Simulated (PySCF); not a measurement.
# C₃H₆O₂: excited-state calculation

C₃H₆O₂ (methyl acetate), computed with TDDFT CAM-B3LYP/def2-SVPD, vertical, IEF-PCM chloroform (non-equilibrium linear response), core orbitals frozen in the response (PySCF 2.14.0).

The geometry comes from this level: PBE0-D3(BJ)/def2-SVP. It belongs to a series of runs on one base structure; here: solvent chloroform.

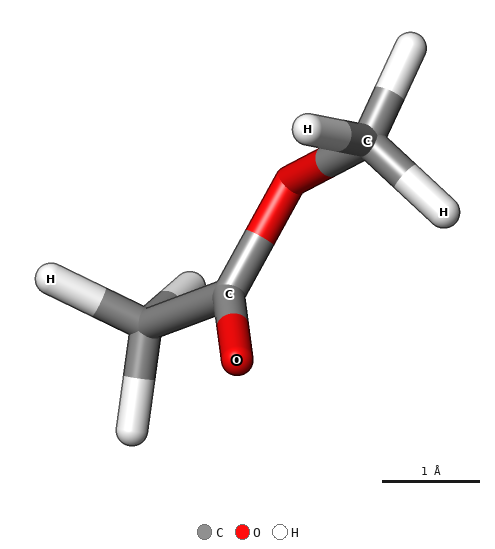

The structure as given in the input (stick view, seen at a tilt).

**Input file**
```
{"job": {"kind": "uv", "xc": "CAM-B3LYP", "basis": "def2-SVPD", "solvent": "chloroform", "nstates": 6, "ntriplets": 0}, "charge": 0, "multiplicity": 1}
C      1.810092    -0.315453     0.200952
O      0.635295     0.331772    -0.253266
C     -0.523098    -0.234411     0.114542
C     -1.699591     0.558036    -0.375177
O     -0.583856    -1.236230     0.776763
H      1.862201    -1.347287    -0.177075
H      1.840289    -0.351668     1.300262
H      2.653771     0.270963    -0.181814
H     -1.480368     1.047331    -1.332446
H     -1.928850     1.342980     0.362485
H     -2.571914    -0.100520    -0.459954
```

The first line tells a small driver script what to run in PySCF; the rest is the geometry in Å.

Launched with:
```bash
OMP_NUM_THREADS=1 python <driver script> task.json out
```

**Log**
```
coarse grid: 9152 points
cycle   1  E = -267.8936904663  dE =  7.227e-01  |g| = 8.679e-01  |ddm| = 4.318e+00
cycle   2  E = -267.7584000131  dE =  1.353e-01  |g| = 1.259e+00  |ddm| = 2.120e+00
cycle   3  E = -268.0368659567  dE = -2.785e-01  |g| = 1.221e-01  |ddm| = 1.354e+00
cycle   4  E = -268.0390716572  dE = -2.206e-03  |g| = 5.996e-02  |ddm| = 1.598e-01
cycle   5  E = -268.0396954324  dE = -6.238e-04  |g| = 1.045e-02  |ddm| = 5.291e-02
cycle   6  E = -268.0397189921  dE = -2.356e-05  |g| = 3.135e-03  |ddm| = 1.734e-02
cycle   7  E = -268.0397215632  dE = -2.571e-06  |g| = 6.090e-04  |ddm| = 5.879e-03
final grid: 88272 points
cycle   8  E = -268.0993246869  dE = -2.358e-05  |g| = 3.069e-03  |ddm| = 4.491e-02
cycle   9  E = -268.0993247712  dE = -8.437e-08  |g| = 3.206e-03  |ddm| = 9.121e-03
cycle  10  E = -268.0993267881  dE = -2.017e-06  |g| = 4.510e-04  |ddm| = 3.617e-03
cycle  11  E = -268.0993268228  dE = -3.473e-08  |g| = 1.540e-04  |ddm| = 6.159e-04
cycle  12  E = -268.0993268270  dE = -4.106e-09  |g| = 6.441e-05  |ddm| = 2.320e-04
cycle  13  E = -268.0993268278  dE = -8.040e-10  |g| = 1.289e-05  |ddm| = 5.898e-05
```

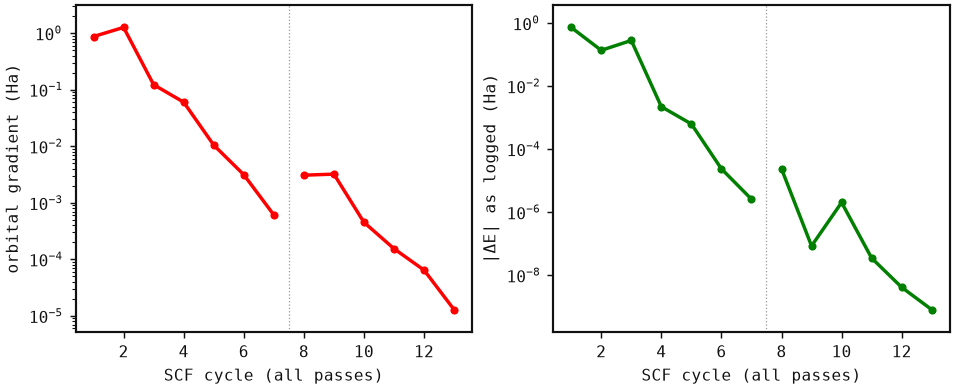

Convergence of the self-consistent field: orbital gradient and size of the energy change against the SCF cycle. The dotted line marks the change from a coarse to the final integration grid. The first 7 cycles use a coarse grid, the final grid takes over at cycle 8, and the field converges after 13 cycles in all.

```
converged SCF energy = -268.0993268278

Static polarisability (au): isotropic 53.813, principal 43.763 56.086 61.591

Singlet excitations
state   eV       nm        f      main configurations
  1   6.0840    203.8   0.00117   H->L+1 0.68, H->L 0.29
  2   7.9238    156.5   0.01775   H->L 0.60, H->L+1 0.25
  3   8.1685    151.8   0.19983   H-1->L+1 0.53, H-1->L 0.36
  4   8.5004    145.9   0.02442   H-1->L 0.55, H-1->L+1 0.37
  5   8.8363    140.3   0.00030   H-2->L+1 0.60, H-2->L 0.28
  6   9.0950    136.3   0.00128   H->L+2 0.86
```

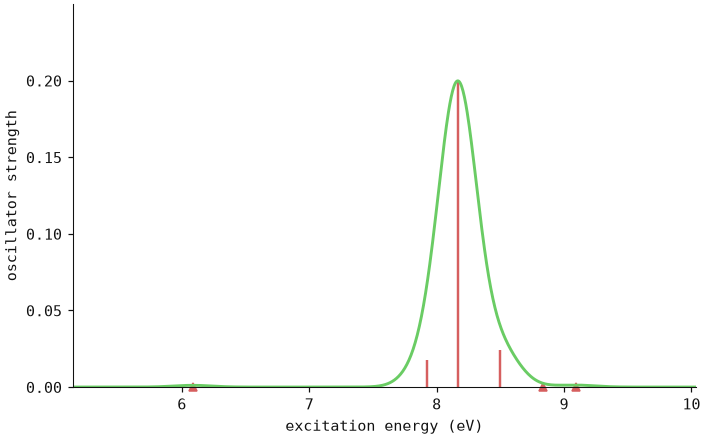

Computed excitations as sticks (degenerate states added up, dark ones marked on the axis), with a Gaussian envelope of 0.35 eV full width at half maximum, scaled to the tallest. Of the 6 states the lowest lies at 6.08 eV (f = 0.001); the strongest line is at 8.17 eV, or 152 nm (f = 0.200).

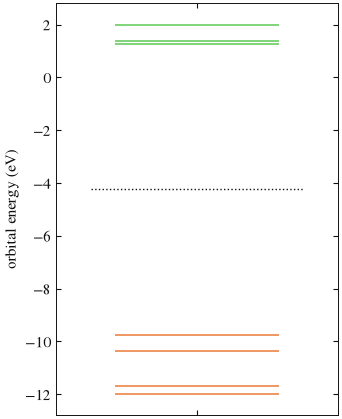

Orbital energies near the frontier; the dotted line parts filled from empty levels, and levels within 0.02 eV of each other stand side by side. Highest filled −9.76 eV, lowest empty 1.28 eV, 11.04 eV apart.

**Summary**

```csv
quantity,value
outcome,converged
total energy,−268.099327 hartree
HOMO,−9.76 eV
LUMO,1.28 eV
dipole moment,2.35 D
mean polarisability,53.81 a.u.
lowest excitation,6.08 eV
hardware,"1 CPU thread, shared host"
wall time,34 s
peak memory,0.72 GiB
```

Hardware used: one thread of Intel Xeon at 2.5 GHz. The machine was shared with other jobs.
